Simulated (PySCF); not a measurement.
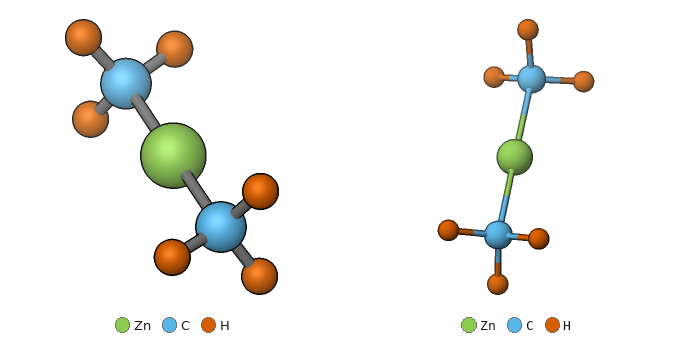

Both panels show the same species.

Computed geometry: PBE0-D3(BJ)/def2-SVP optimisation. No frequency run is at hand to confirm it as a minimum.

Identify the structure.

The molecule is C₂H₆Zn. As SMILES it reads `[CH3][Zn][CH3]`. Coordination: 1 Zn linear; 2 C tetrahedral.

Cost: a run of the PBE0-D3(BJ)/def2-SVP geometry optimisation behind this (9 atoms in its input) took 7.5 s of wall time on one thread (processor not recorded).
